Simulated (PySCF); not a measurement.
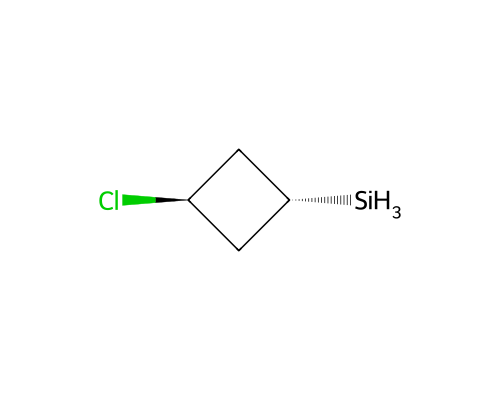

Source: calculation with PySCF.

Skeletal drawing of a molecule.

Question: Give its SMILES.

Answer: [SiH3][C@H]1C[C@H](Cl)C1

Question: Give the formula, hydrogens included.

Answer: C4H9ClSi.

Question: An optimisation with PBE0-D3(BJ)/def2-SVP gave a structure of which point group?

Answer: Cs.

Time and hardware: the PBE0-D3(BJ)/def2-SVP geometry optimisation behind this (15 atoms in its input) took 2.5 min of wall time on one thread (processor not recorded).
